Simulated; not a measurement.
# 70SiO₂–30Na₂O (mol %) glass: how the network is joined

A 70SiO₂–30Na₂O (mol %) glass at 2.43 g/cm³. 120 atoms were melted at 4000 K with the pair potential of Pedone and co-workers (2006) and cooled to 300 K at 60 K/ps. After that cell and atoms were relaxed with PBE.

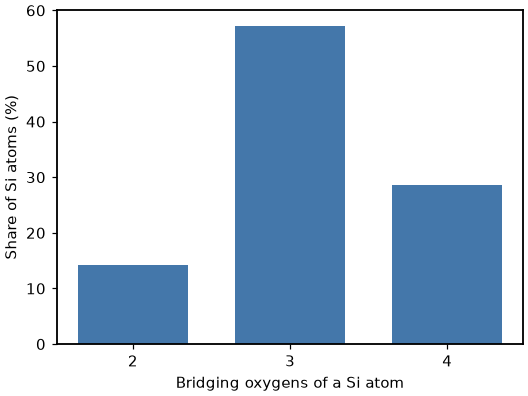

All 28 Si atoms have four oxygen neighbours. Bonds to Na aren't counted here. An oxygen bridges where it is bound to two or more Si atoms: 44 of the 68 oxygens do, 24 hang on one such atom. On average a Si atom has 3.14 bridging oxygens. The composition alone fixes this mean: with 68 oxygens for 28 fourfold Si atoms and no oxygen left over, it has to be 8 − 2 × 68/28 = 3.14. The spread about it is the melt's doing. Neighbouring units (each a Si atom with its oxygens) share one corner each, never an edge.

Unless a measurement is named, the values are calculated.

The run (cell relaxation, PBE, Na6Si7O17, 120 atoms, k-mesh 1×1×1, cutoff 420 eV) took 4.3 min on 8 threads of Intel Xeon at 2.70GHz, shared host.
